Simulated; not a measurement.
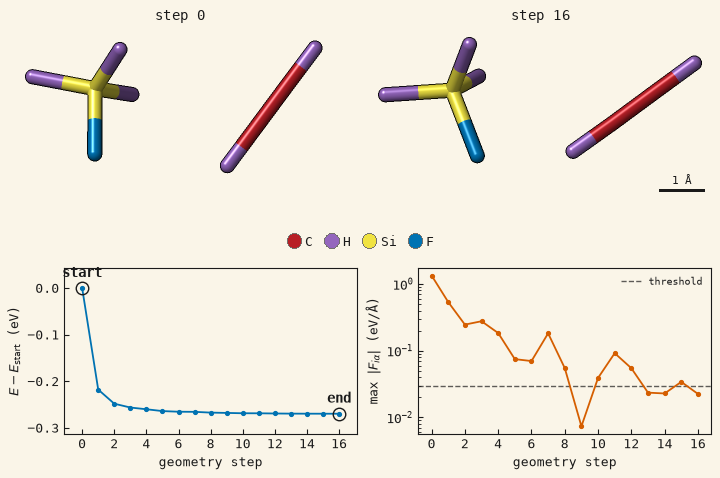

First and last geometry of a relaxation of C2H5FSi (coarse preliminary run), with the history of the run. The picture is a stick view, seen face on.

The calculation used RKS PBE-D4/def2-SVP.

Input
```yaml
crystal:
  periodic: [false, false, false]
  atoms:
    - {symbol: C, position_ang: [0.022200, -0.589600, -1.873300]}
    - {symbol: C, position_ang: [0.203300, 0.383600, -2.541400]}
    - {symbol: H, position_ang: [-0.130900, -1.445900, -1.284600]}
    - {symbol: H, position_ang: [0.363800, 1.236400, -3.132400]}
    - {symbol: Si, position_ang: [-0.112100, 0.179700, 1.769100]}
    - {symbol: F, position_ang: [0.245800, -1.389300, 1.697700]}
    - {symbol: H, position_ang: [1.053800, 0.861900, 1.233800]}
    - {symbol: H, position_ang: [-0.341900, 0.435700, 3.183000]}
    - {symbol: H, position_ang: [-1.304000, 0.327700, 0.948200]}
basis:
  gaussian: {orbitals: def2-SVP}
hamiltonian: {xc: pbe, dispersion: d4}
relax: {f_tol: 0.03, max_steps: 250}
```

Launched with:
```bash
dft run in.yaml --threads 4 --pin off --events-out ev --progress --plain --max-ram 9574MiB
```

### Read the history and describe the run.

It converged. The energy falls by 0.270 eV in 16 geometry steps. The largest force component goes from 1.3 to 0.023 eV/Å. The forces were under the threshold at step 9 (counted from 0), but the run went on from there. The largest move after the best rigid fit is that of H4, 0.56 Å. Largest moves by element: H 0.56 Å, F 0.55 Å, C 0.24 Å, Si 0.08 Å. Some distances before and after: Si5–H7 1.453 → 1.499 Å, Si5–H8 1.455 → 1.500 Å, Si5–F6 1.611 → 1.651 Å, C1–H3 1.050 → 1.085 Å. Among the angles between lasting bonds that change: F6–Si5–H7 105.2° → 108.5°, H8–Si5–H9 113.6° → 110.5°, H7–Si5–H8 113.7° → 110.6°. Cost: 11 s on 4 threads of Arm Neoverse V1 (shared host).

```tsv
step	E − E(0), eV	largest force component, eV/Å
0	0.0000	1.3402
1	-0.2178	0.5357
2	-0.2481	0.2463
3	-0.2563	0.2768
4	-0.2600	0.1841
5	-0.2639	0.0748
6	-0.2653	0.0700
7	-0.2655	0.1823
8	-0.2672	0.0549
9	-0.2679	0.0074
10	-0.2686	0.0391
11	-0.2686	0.0919
12	-0.2691	0.0547
13	-0.2694	0.0235
14	-0.2695	0.0229
15	-0.2696	0.0341
16	-0.2696	0.0225
```

Limits of the set-up: the start holds two separate molecules, 3.0 Å apart at their closest, whose relative position is a soft coordinate.
